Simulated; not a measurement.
# Sensitivity of the G0W0 gap of InP (honeycomb monolayer)

Aim: change settings of a G0W0 run on InP (honeycomb monolayer) and see what moves.

Calculated with an electronic-structure code; G0W0 on PBEsol, plane waves, PAW; PAW set soft_1.

### 1. Starting point

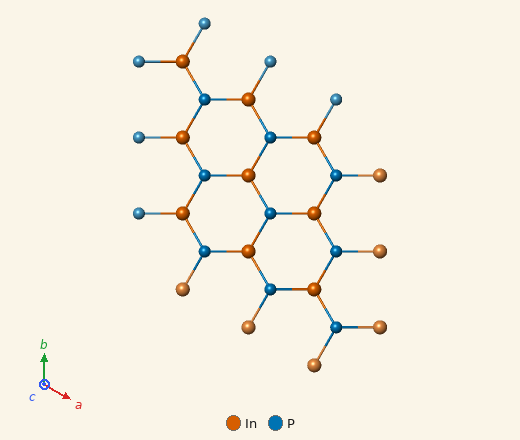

Start, viewed from above; indium orange, phosphorus blue. 3×3×1 cells are drawn. Some periodic images of atoms are drawn too.

The cell holds 2 atoms: 1 In and 1 P. Cell: a = 4.172 Å, b = 4.172 Å, c = 24.200 Å, α = 90.0°, β = 90.0°, γ = 120.0°. Vacuum lies along c.

The structure was relaxed with PBEsol. The runs that relaxed it are not among those shown. The Coulomb interaction is cut off across the vacuum.

### 2. The base run: 6×6×1 mesh, 328 empty bands, screening to 54 eV, PAW set soft_1 files

G0W0 replaces the xc potential by the self-energy, built once from these orbitals. Only a window of levels is corrected, while the sums run over the empty bands that the input names. This step takes PAW set soft_1 files.

input.yaml reads:

```yaml
crystal:
  lattice:
    - [4.1722798442, 0.0, 0.0]
    - [-2.0861399221, 3.6133003367, 0.0]
    - [0.0, 0.0, 24.2]
  atoms:
    - { symbol: In, position: [0.3333333333, 0.6666666667, 0.4901038385] }
    - { symbol: P, position: [0.6666666667, 0.3333333333, 0.5098961615] }
  periodic: [true, true, false]
kpoints:
  mp_grid: { grid: [6, 6, 1] }
hamiltonian:
  xc: pbesol
  pseudopotentials: { kind: paw, paw: { folder: soft_1 }, xc_functional: pbe }
scf:
  occupations: { method: fixed }
gw:
  n_empty_bands: 328
  ecut_chi: 54.0
  qp_bands: [v2, c2]
  qp_kpoints: band_edges
  screening: { model: contour_deformation }
```

Run with:

```console
dft run input.yaml --threads 8 --pin off --max-ram 17510MiB --backend cpu --events-out ev --progress --plain --runs-dir out
```

Numbers of over 12 decimals in the logs are rounded to 6 here.

Output:

```text
Engine: dft, aarch64-unknown-linux-gnu
Pseudopotentials: kind: paw
Pseudopotential: In, paw, valence charge 13, recommended cutoff 420 eV (normal), soft_1/In.paw
Pseudopotential: P, paw, valence charge 5, recommended cutoff 420 eV (normal), soft_1/P.paw
Functional definition: PBEsol
  exchange = pbesol_x
  correlation = pbesol_c
Crystal: 2 atoms, lattice volume = 364.832 Å³
Basis set: ecut = 420 eV, 7035 PW (Γ)
Bands: 13, of which v1, the nominal top of the filled ones, is band 9 counted from 1 (8 counted from 0)
Symmetry: 6 space group operations
Space group: P3m1 (ITA 156), of the structure as read, at distance tolerance 7.1e-5 Å
k-points: 7 of 36 (time reversal used)
Non-local potential: In, projectors of the file, l = 0: 2, l = 1: 2, l = 2: 2, l = 3: 1
Non-local potential: P, projectors of the file, l = 0: 2, l = 1: 2, l = 2: 1
PAW form: soft (Blöchl's): semilocal exchange-correlation on the pseudo side does not see the compensation charge
PAW frozen core: In, regenerated for the run's functional, and the local potential with it (the file was generated under x = pbe(κ = 0.804, μ = 0.219515), c = pbe(β = 0.066725))
PAW frozen core: P, regenerated for the run's functional, and the local potential with it (the file was generated under x = pbe(κ = 0.804, μ = 0.219515), c = pbe(β = 0.066725))
PAW one-centre angular grid: In, 590 points (default); XC on 64 Gauss nodes
PAW one-centre angular grid: P, 110 points (default); XC on 64 Gauss nodes
Initial density: superposition of atomic densities (neutral atoms: chi_scale 0, normalization atom)
Initial wavefunctions: pseudopotential atomic-orbital guess
Functional: x = pbesol(κ = 0.804, μ = 0.123457), c = pbesol(β = 0.046)
SCF iter   1: F=—  HF=-6265.534803 eV  |F-HF|=—  |Δ(HF+E_count)|=         —  Δρ=1.58e-2  dr2=2.31e0  ethr=3.10e-3  ⟨swp⟩=7.6  Hψ=645  notcnv=0  defer=14
preconditioner: auto → none  [insulator: Δε(μ)=1.606 eV  Ē_g=13.731 eV  n_scr=12 (ndim 8)  ℏωp=8.2 eV  f_vac=0.767  ε∞_Penn≈1.4]
SCF iter   2: F=—  HF=-6265.228951 eV  |F-HF|=—  |Δ(HF+E_count)|=   3.06e-1  Δρ=1.06e-2  dr2=1.81e0  ethr=3.10e-3  ⟨swp⟩=4.6  Hψ=291  notcnv=0  defer=11
SCF iter   3: F=—  HF=-6264.938000 eV  |F-HF|=—  |Δ(HF+E_count)|=   2.91e-1  Δρ=4.84e-3  dr2=2.36e-1  ethr=3.10e-3  ⟨swp⟩=4.6  Hψ=316  notcnv=0  defer=14
SCF iter   4: F=—  HF=-6264.894918 eV  |F-HF|=—  |Δ(HF+E_count)|=   4.31e-2  Δρ=2.38e-3  dr2=2.20e-2  ethr=1.31e-3  ⟨swp⟩=2.9  Hψ=158  notcnv=0  defer=13
SCF iter   5: F=—  HF=-6264.894190 eV  |F-HF|=—  |Δ(HF+E_count)|=   7.28e-4  Δρ=5.47e-4  dr2=3.42e-3  ethr=1.22e-4  ⟨swp⟩=3.9  Hψ=215  notcnv=0  defer=14
SCF iter   6: F=—  HF=-6264.893617 eV  |F-HF|=—  |Δ(HF+E_count)|=   5.73e-4  Δρ=1.75e-4  dr2=3.62e-4  ethr=1.90e-5  ⟨swp⟩=3.3  Hψ=193  notcnv=0  defer=14
[...]
E_local      = -11742.806159  (includes V_loc(G=0)·N_el)
  E_nonlocal   = 361.031626
  E_hartree    = 5632.396863
  E_xc         = -212.414103
  E_vxc        = -148.708356  (∫ρ·V_xc dr)
  E_paw        = -4681.011055  (= ΣΔE_a)
  E_vpaw       = -284.639927  (= ΣTr[D̂ρ^β])
  E_aug_tail   = 0.000141  (compensation charges beyond the density's cutoff)
  E_ewald      = 4091.962180
  E_core_change = 0.282000  (= ΣΔE_core)
  E_smearing   = -0.000000  (= −TS)
  E_closure    = -0.000000  (closes the sum)
  Σ components = -6264.893569   (vs F -6264.893569, Δ=0.00e0)
--- Band table (eV; the first three rows and the last of 7) ---
  k-point 0: bands = [... 5 lower, -15.4008, -7.2228, -5.3931, -5.3931, -4.0526, -1.5552, -0.2636, -0.2636]
  k-point 1: bands = [... 5 lower, -15.1601, -7.5927, -6.5907, -5.8272, -2.8585, -1.4207 (-1.4208°), -0.3539, 0.1052]
  k-point 2: bands = [... 5 lower, -14.5214, -9.5118, -6.4929, -6.0888, -2.8295, -1.9914, 0.2258, 1.0240]
  k-point 6: bands = [... 5 lower, -13.7726, -10.4893, -8.2214, -5.2164, -3.0543, 0.2111, 0.2982, 1.7179]
  ° read free of the cell's end (the report's vacuum.weakly_bound_levels)
--- G₀W₀: contour deformation, 6 samples at zero and on the imaginary axis and 3 off it, 36 q-points, 328 empty bands' worth ---
  eigenvalues of the whole cell's RPA ε∞ on this k-mesh (on a slab, of 1 + 4πα/V) = 1.1200, 3.7581, 3.7581; static W/v taken at q = 0 is 0.503371
  gw.qp_kpoints: band_edges: 6 of 7 stored k-points solved, in 1 pass; an edge of the gap read off the rows below is read off those points alone
    valence top: of the k-points left out ik 4 came nearest to being solved in a further pass, in band 9 (counted from 1, as in the quasiparticle table): it holds the edge there only if its correction is more favourable than any solved in that band by at least 0.932 eV; those differ by 0.153 eV
    conduction bottom: of the k-points left out ik 4 came nearest to being solved in a further pass, in band 10 (counted from 1, as in the quasiparticle table): it holds the edge there only if its correction is more favourable than any solved in that band by at least 1.556 eV; those differ by 0.189 eV
    ik  band        ε_KS         Σx   Σc(E_QP)       V_xc       Z   E_QP_lin       E_QP  E_QP is
     0     8     -5.3931   -16.7443     1.4006   -15.0061  0.6918    -5.7382    -5.7307  root
     0     9     -5.3931   -16.7443     1.4006   -15.0061  0.6918    -5.7382    -5.7307  root
     0    10     -4.0526    -9.6930    -3.1282   -13.5024  0.7094    -3.3327    -3.3715  root
     0    11     -1.5552    -3.3404    -2.4429    -6.0584  0.7445    -1.2750    -1.2801  root
     1     8     -6.5907   -13.9718     2.0280   -11.4626  0.6379    -7.0845    -7.0720  root
     1     9     -5.8272   -16.3735     1.5307   -14.4816  0.6863    -6.1972    -6.1884  root
     1    10     -2.8585    -8.9551    -3.2761   -12.8644  0.6959    -2.1912    -2.2252  root
     1    11     -1.4207    -4.6690    -2.9440    -8.0158  0.6812    -1.0234    -1.0179  root
[...]
6     8     -8.2214   -15.0138     2.5195   -12.0822  0.6222    -8.6475    -8.6335  root
     6     9     -5.2164   -14.3311     1.5461   -12.3449  0.6662    -5.6708    -5.6564  root
     6    10     -3.0543    -6.3779    -3.1812   -10.0509  0.7006    -2.5443    -2.5625  root
     6    11      0.2111    -3.7259    -3.3547    -7.3908  0.7284     0.5278     0.5213  root
[key lines of the parts left out:]
SCF converged after 9 iterations
Free energy (F): -6264.893569 eV
Fermi energy:    -5.216379 eV
```

Elapsed: 63 s, on 8 threads of Arm Neoverse V1, shared host; peak memory 4.7 GiB; 8 min of CPU time.

In the SCF lines HF is the Harris–Foulkes energy and dr2 the Hartree energy of the density residual, in eV; the loop may stop once dr2 is under the threshold and the program's other checks hold. Hψ counts applications of the Hamiltonian.

Numbers from this step:

| Quantity | Value |
| --- | --- |
| bands summed | 337 |
| plane waves in the screening matrix | 347 |
| q-points in the mesh | 36 |
| G0W0 gap on the mesh | 2.285 eV |
| k of the valence top | 0.3333, 0.3333, 0 |
| k of the conduction bottom | 0, 0, 0 |
| starting gap on the mesh | 1.164 eV |
| Z at the valence top | 0.6662 |
| Z at the conduction bottom | 0.7094 |
| least direct G0W0 gap on the computed points | 2.359 eV |

The gap on the mesh goes from 1.16 eV to 2.28 eV, a correction of +1.12 eV. Between the two edge states, bare exchange in place of the xc potential would open the gap by 5.80 eV, and correlation takes back 4.67 eV.

### 3. Variant: frequency model

Changes to input.yaml since step 2:

```diff
@@ -21,2 +21,2 @@
   qp_kpoints: band_edges
-  screening: { model: contour_deformation }
+  screening: { model: godby_needs }
```

Output:

```text
[...]
Crystal: 2 atoms, lattice volume = 364.832 Å³
Basis set: ecut = 420 eV, 7035 PW (Γ)
Bands: 13, of which v1, the nominal top of the filled ones, is band 9 counted from 1 (8 counted from 0)
Symmetry: 6 space group operations
[...]
k-points: 7 of 36 (time reversal used)
[...]
SCF iter   1: F=—  HF=-6265.534803 eV  |F-HF|=—  |Δ(HF+E_count)|=         —  Δρ=1.58e-2  dr2=2.31e0  ethr=3.10e-3  ⟨swp⟩=7.6  Hψ=645  notcnv=0  defer=14
[...]
SCF iter   9: F=-6264.893569 eV  HF=-6264.893569 eV  |F-HF|=4.18e-9  |Δ(HF+E_count)|=   1.09e-7  Δρ=1.10e-6  dr2=7.73e-9  ethr=5.56e-10  ⟨swp⟩=12.3  Hψ=751  notcnv=0
SCF 1 converged in 9 iterations: F = -6264.893569 eV  dr2 = 7.73e-9
[...]
NSCF: frozen V_eff on 7 k-points
G₀W₀ screening: q 1/7
[... further progress lines ...]
SCF converged after 9 iterations
Free energy (F): -6264.893569 eV
[...]
Internal energy: -6264.893569 eV  (E = F + TS)
E sigma→0 (E₀):  -6264.893569 eV
Fermi energy:    -5.216379 eV
[...]
--- Band table (eV; the first three rows and the last of 7) ---
  k-point 0: bands = [... 5 lower, -15.4008, -7.2228, -5.3931, -5.3931, -4.0526, -1.5552, -0.2636, -0.2636]
  k-point 1: bands = [... 5 lower, -15.1601, -7.5927, -6.5907, -5.8272, -2.8585, -1.4207 (-1.4208°), -0.3539, 0.1052]
  k-point 2: bands = [... 5 lower, -14.5214, -9.5118, -6.4929, -6.0888, -2.8295, -1.9914, 0.2258, 1.0240]
  k-point 6: bands = [... 5 lower, -13.7726, -10.4893, -8.2214, -5.2164, -3.0543, 0.2111, 0.2982, 1.7179]
  ° read free of the cell's end (the report's vacuum.weakly_bound_levels)
--- G₀W₀: ω_p = 28.0212 eV, 36 q-points, 328 empty bands' worth ---
[...]
GN-PPA: 1676612/3868171 pairs with Re ω̃² < 0 across q-mesh
[...]
0     8     -5.3931   -16.7443     1.3444   -15.0061  0.7541    -5.7889    -5.7869  root
     0     9     -5.3931   -16.7443     1.3444   -15.0061  0.7541    -5.7889    -5.7869  root
     0    10     -4.0526    -9.6930    -3.0492   -13.5024  0.7703    -3.2851    -3.2924  root
     0    11     -1.5552    -3.3404    -2.4298    -6.0584  0.8213    -1.2658    -1.2670  root
     1     8     -6.5907   -13.9718     1.8354   -11.4626  0.7436    -7.2719    -7.2646  root
     1     9     -5.8272   -16.3735     1.4613   -14.4816  0.7520    -6.2603    -6.2578  root
     1    10     -2.8585    -8.9551    -3.1911   -12.8644  0.7655    -2.1329    -2.1402  root
     1    11     -1.4207    -4.6690    -2.9045    -8.0158  0.7989    -0.9756    -0.9784  root
[...]
6     8     -8.2214   -15.0138     2.2995   -12.0822  0.7324    -8.8601    -8.8534  root
     6     9     -5.2164   -14.3311     1.4315   -12.3449  0.7439    -5.7753    -5.7711  root
     6    10     -3.0543    -6.3779    -3.1558   -10.0509  0.7770    -2.5333    -2.5371  root
     6    11      0.2111    -3.7259    -3.3484    -7.3908  0.7884     0.5293     0.5276  root
```

The job ended after 66 s (8 threads; peak memory 4.8 GiB; 8.5 min of CPU time).

The G0W0 gap on the mesh is 2.479 eV.

Against the base:

```
        setting                 base       variant
frequency model  contour deformation  plasmon pole
```

```
                                    quantity  variant   base
                    starting gap on the mesh    1.164  1.164
                        G0W0 gap on the mesh    2.479  2.285
least direct G0W0 gap on the computed points    2.495  2.359
                        Z at the valence top    0.744  0.666
                  Z at the conduction bottom    0.770  0.709
```

### 4. What came out

```
base            : 2.28 eV, 63 s
frequency model : 2.48 eV, 66 s
```

What this shows: Frequency model: the gap moves by +0.19 eV. All runs here use a coarse mesh and modest cutoffs; they test settings and are not final values. The mesh in the plane is coarse for a sheet; gap and any exciton binding can still move on denser ones. The many-body steps are scalar-relativistic: spin-orbit coupling is not in them.

[Paths, hosts, dates, memory and timing lines, banners, echoed tables and standing remarks are left out of the program output.]

[Logs are printed without paths, hosts, clocks, repeated set-up lines and the standing remarks that a program may print on its own settings, such as how far it seeks lower states.]

[Runs of the session that timed out or met a known fault of the program may be left out.]

[Cells called generated may have been cut or substituted from an entry of the Crystallography Open Database or the Materials Project.]

[Hosts, paths, dates, database ids (printed as entryN), source tags and the programs' standing remarks are cut or masked in the printed files.]
